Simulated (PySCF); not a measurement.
CH$_{5}$BFIn: excited-state calculation

The run: excited-state calculation of CH$_{5}$BFIn. Method and program: TDA (PBE0)/def2-SVP, RKS, core potentials def2-svp (PySCF 2.14.0).

The geometry comes from this level: GFN2-xTB.

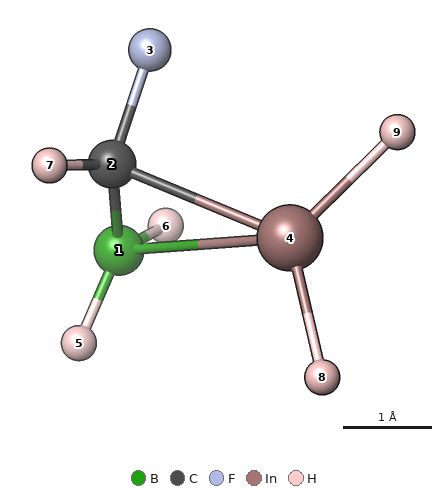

The input geometry (ball-and-stick view, seen at a tilt; atoms are numbered from 1 in the order of the input). Sticks mark near contacts. Bond lengths as drawn: B–C 1.50 Å, B–H 1.18 Å, B–In 2.72 Å, C–F 1.39 Å, C–H 1.09 Å, C–In 2.34 Å and H–In 1.74 to 1.76 Å.

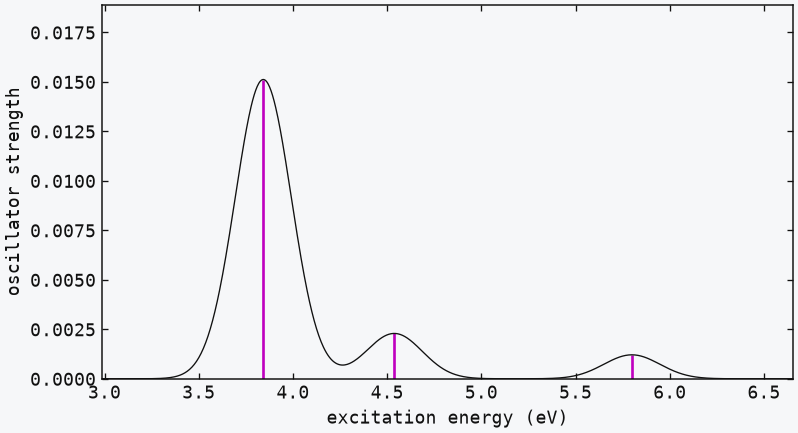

Computed excitations as sticks (degenerate states added up, dark ones marked on the axis), with a Gaussian envelope of 0.35 eV full width at half maximum, scaled to the tallest. Of the 3 states the lowest lies at 3.84 eV (f = 0.015); the strongest line is at 3.84 eV, or 323 nm (f = 0.015).

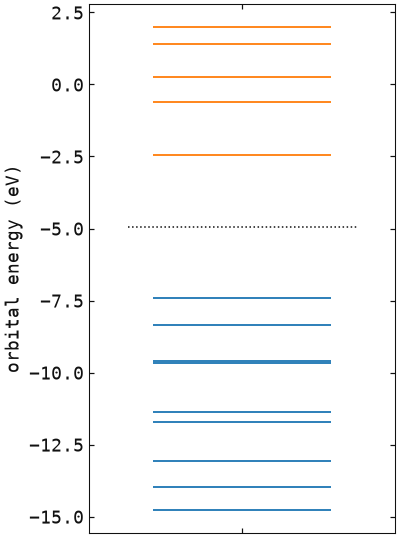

Orbital energies near the frontier; the dotted line parts filled from empty levels, and levels within 0.02 eV of each other stand side by side. Highest filled −7.41 eV, lowest empty −2.46 eV, 4.95 eV apart.

The input that produced these results follows, with the program's output.

## Input file (calc.py)
```python
from pyscf import gto, dft, tdscf

system = gto.M(
    atom='''
B        1.234840       0.361080      -0.502420
C       -0.168910       0.885610      -0.541530
F       -0.623570       1.818280       0.384450
In      -0.802050      -1.003160       0.683410
H        1.566650      -0.363430      -1.366270
H        1.952550       0.644000       0.383900
H       -0.800960       0.964690      -1.426450
H       -0.765270      -2.693650       0.204940
H       -1.593290      -0.613410       2.179970
''',
    max_memory=1860,
    basis='def2-svp',
    ecp={'In': 'def2-svp'},
    verbose=3,
    charge=0,
)

mf = dft.RKS(system, xc='pbe0')
mf.conv_tol = 1e-10
mf.grids.level = 8
mf.kernel()
if not mf.converged:
    mf = mf.newton().run(mf.mo_coeff, mf.mo_occ)

etot = mf.e_tot
print('E = %.10f Eh' % etot)

td = tdscf.TDA(mf)
td.nstates = 3
td.kernel()
td.analyze()
roots = td.e * 27.211386
osc = td.oscillator_strength()
print('state   eV      nm      f')
for i, (w, f) in enumerate(zip(roots, osc), 1):
    print('%3d %9.4f %8.1f %9.5f' % (i, w, 1239.842 / w, f))
```

Launch command:
```bash
OMP_NUM_THREADS=1 python calc.py
```

## Output
```
converged SCF energy = -355.554743991048
E = -355.5547439910 Eh
Excitation energies (eV)
[3.84266283 4.53782202 5.79892282]

** Singlet excitation energies and oscillator strengths **
state   eV      nm      f
  1    3.8427    322.7   0.01512
  2    4.5378    273.2   0.00229
  3    5.7989    213.8   0.00121
```

## Summary

| quantity | value |
| --- | --- |
| outcome | converged |
| total energy | −355.554744 hartree |
| basis functions | 93 |
| HOMO | −7.41 eV |
| LUMO | −2.46 eV |
| dipole moment | 1.65 D |
| lowest excitation | 3.84 eV |
| hardware | 1 thread of Arm Neoverse V1, 24 GiB of memory available, shared host |
| wall time | 9.5 min |
| peak memory | 1.2 GiB |
